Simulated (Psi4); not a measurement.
# SiHF (SMILES F[SiH]): HF/pcseg-2

What is the vertical ionisation energy of SiHF at HF/pcseg-2? 

Program for the calculation: Psi4 1.11.

### Step 1. The molecule

SiHF has 3 atoms, charge 0, and is taken as a singlet. As SMILES, `F[SiH]`. Geometry: relaxed at PBE0-D4/def2-TZVP.

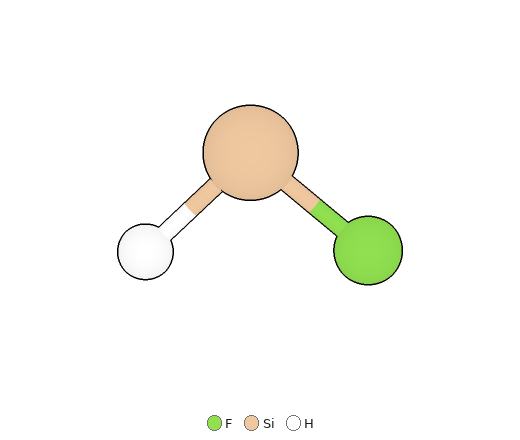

The structure, seen from a chosen angle (fluorine green, silicon light orange, hydrogen white).

### Step 2. The energy at HF/pcseg-2

Input file job.inp:

```
memory 1.6 GB

molecule {
  F     -1.090200     0.024400    -0.602300
  Si     0.186800     0.629400     0.173800
  H      0.892400    -0.718600     0.415300
  units angstrom
  symmetry c1
}

set puream true
set scf_type pk

energy("scf/pcseg-2")
print_variables()
```

The run is started by

```console
$ psi4 -n 1 job.inp job.out
```

job.out:

```text
[...]
  Running in c1 symmetry.
[...]
  Nuclear repulsion =   48.194575348987868
[...]
  Multiplicity = 1
[...]
  Nalpha       = 12
  Nbeta        = 12
[...]
    Number of basis functions: 78
[...]
   @RHF iter   1:  -388.96722394616057   -7.40764e-01   4.03904e-03 DIIS/ADIIS
[...]
   @RHF iter   7:  -389.00243566839310   -2.81219e-08   4.57072e-07 DIIS
[...]
    Orbital Energies [Eh]
    ---------------------
    Doubly Occupied:
       1A    -68.778316     2A    -26.280100     3A     -6.164658
       4A     -4.268786     5A     -4.268210     6A     -4.266387
       7A     -1.587165     8A     -0.758868     9A     -0.673892
      10A     -0.658340    11A     -0.565157    12A     -0.351548
[...]
  @RHF Final Energy:  -389.00243566839310
   => Energetics <=
    Nuclear Repulsion Energy =             48.1945753489878683
    One-Electron Energy =                -637.1511369669283340
    Two-Electron Energy =                 199.9541259495473184
    Total Energy =                       -389.0024356683931046
[...]
 Multipole Moments:
 ------------------------------------------------------------------------------------
     Multipole            Electronic (a.u.)      Nuclear  (a.u.)        Total (a.u.)
 ------------------------------------------------------------------------------------
 L = 1.  Multiply by 2.5417464519 to convert [e a0] to [Debye]
 Dipole X            :         -1.6205723            2.1060013            0.4854290
 Dipole Y            :          0.7819885           -0.6919729            0.0900156
 Dipole Z            :          0.0000000            0.0000000            0.0000000
 Magnitude           :                                                    0.4937045
[...]
```

It took 2.1 s on 1 thread of Intel Xeon at 2.60GHz (Ice Lake), shared host; peak memory 0.29 GiB.

### Step 3. The doublet cation

Input file fhsi.in:

```
memory 1.6 GB

molecule {
  1 2
  F     -1.090200     0.024400    -0.602300
  Si     0.186800     0.629400     0.173800
  H      0.892400    -0.718600     0.415300
  units angstrom
  symmetry c1
}

set basis pcseg-2
set reference uhf
set puream true
set scf_type pk
set maxiter 100

energy("scf")
```

The run is started by

```console
$ psi4 -i fhsi.in -o fhsi.out -n 1
```

fhsi.out:

```text
[...]
  Running in c1 symmetry.
[...]
  Nuclear repulsion =   48.194575348987868
[...]
  Multiplicity = 2
[...]
  Nalpha       = 12
  Nbeta        = 11
[...]
    Number of basis functions: 78
[...]
   @UHF iter   1:  -388.60952025590461   -3.83060e-01   4.52288e-03 ADIIS/DIIS
[...]
   @UHF iter  10:  -388.68020860391317   -2.12696e-08   4.42327e-07 DIIS
[...]
   @S^2 Observed:                7.756206123E-01
[...]
    Orbital Energies [Eh]
    ---------------------
    Alpha Occupied:
       1A    -69.138554     2A    -26.549730     3A     -6.520044
       4A     -4.628329     5A     -4.622796     6A     -4.619482
       7A     -1.848891     8A     -1.038279     9A     -0.941698
      10A     -0.912459    11A     -0.877919    12A     -0.723710
    Alpha Virtual:
      13A     -0.255591    14A     -0.151692    15A     -0.082301
      16A     -0.010333    17A      0.022004    18A      0.025421
      19A      0.093943    20A      0.237781    21A      0.282148
      22A      0.283942    23A      0.346027    24A      0.413480
      25A      0.483247    26A      0.512121    27A      0.516408
[...]
  @UHF Final Energy:  -388.68020860391317
   => Energetics <=
    Nuclear Repulsion Energy =             48.1945753489878683
    One-Electron Energy =                -629.8175745940268371
    Two-Electron Energy =                 192.9427906411258107
    Total Energy =                       -388.6802086039131154
  UHF NO Occupations:
  HONO-2 :   10  A 1.9995964
  HONO-1 :   11  A 1.9875940
  HONO-0 :   12  A 1.0000000
  LUNO+0 :   13  A 0.0124060
  LUNO+1 :   14  A 0.0004036
[...]
 Multipole Moments:
 ------------------------------------------------------------------------------------
     Multipole            Electronic (a.u.)      Nuclear  (a.u.)        Total (a.u.)
 ------------------------------------------------------------------------------------
 L = 1.  Multiply by 2.5417464519 to convert [e a0] to [Debye]
 Dipole X            :         -0.3150713            2.1060013            1.7909300
 Dipole Y            :          1.3616533           -0.6919729            0.6696804
 Dipole Z            :         -0.0000000            0.0000000           -0.0000000
 Magnitude           :                                                    1.9120413
[...]
```

It took 2.3 s on 1 thread of Intel Xeon at 2.60GHz (Ice Lake), shared host; peak memory 0.29 GiB.

### Step 4. Summary of results

Level: HF/pcseg-2.

| quantity | value |
| --- | --- |
| singlet SiHF: total energy | -389.00244 Eh |
| singlet SiHF: dipole moment | 1.25 D |
| singlet SiHF: HOMO energy | -9.57 eV |
| singlet SiHF: LUMO energy | 0.41 eV |
| singlet SiHF: HOMO–LUMO gap | 9.98 eV |
| doublet cation: total energy | -388.68021 Eh |
| doublet cation: HOMO energy (highest over α and β) | -19.69 eV |
| doublet cation: LUMO energy (lowest over α and β) | -8.06 eV |
| doublet cation: ⟨S²⟩ | 0.776 |
| vertical ionisation energy (to the doublet cation) | 8.768 eV |

Removing an electron at fixed nuclei costs 8.77 eV (202 kcal/mol). −ε(HOMO) before ionisation, 9.57 eV, is 0.80 eV above this ionisation energy.
